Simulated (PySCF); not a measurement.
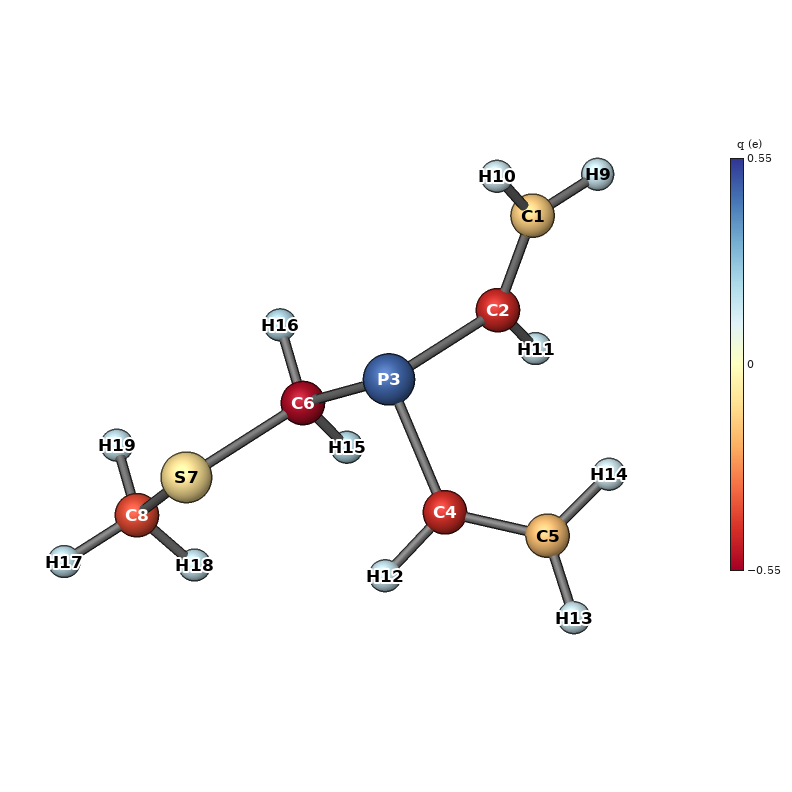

Atoms are coloured by their Mulliken charges. The geometry was computed by an optimisation with PBE0-D3(BJ)/def2-SVP. No frequency run is at hand to confirm it as a minimum. Method: PBE0/pcSseg-1 in acetonitrile (IEF-PCM) (PySCF 2.14.0).

List the Mulliken charges.

```
atom  value (e)
  C1      −0.15
  C2      −0.45
  P3       0.46
  C4      −0.44
  C5      −0.18
  C6      −0.52
  S7      −0.10
  C8      −0.39
  H9       0.15
 H10       0.14
 H11       0.16
 H12       0.16
 H13       0.14
 H14       0.14
 H15       0.19
 H16       0.20
 H17       0.17
 H18       0.16
 H19       0.16
```

Mulliken values depend strongly on the basis set and can even reverse the polarity of a bond.

Timing: the PBE0/pcSseg-1 NMR shielding run behind this (19 atoms in its input) took 39 s on one thread of Arm Neoverse V1, with a peak memory of 1.2 GiB. The host was shared with other jobs.
